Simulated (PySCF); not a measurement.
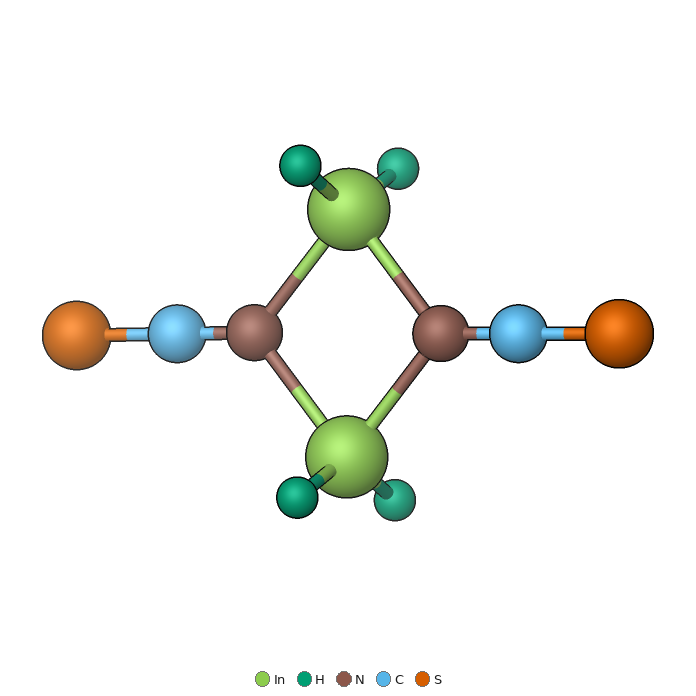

The computed structure is the end point of a PBE0-D3(BJ)/def2-SVP optimisation. No frequency run is at hand to confirm it as a minimum. Method: PBE0/def2-SVPD, gas phase, core potentials on In (PySCF 2.14.0). Excitations: vertical, linear response.

Question: Give the LUMO energy (Kohn–Sham orbital) at this level.

Answer: −1.91 eV.

Question: What is the HOMO energy (Kohn–Sham orbital)?

Answer: −7.59 eV.

Question: What is the lowest vertical singlet excitation?

Answer: 4.31 eV.

Question: Give the brightest of the 10 lowest singlets at this level.

Answer: 5.11 eV.

Time and hardware: the TDDFT PBE0/def2-SVPD run behind this (12 atoms in its input) took 4.9 min of wall time on one thread of Arm Neoverse V1, with a peak memory of 1.2 GiB. The host was shared with other jobs, which can slow a run.
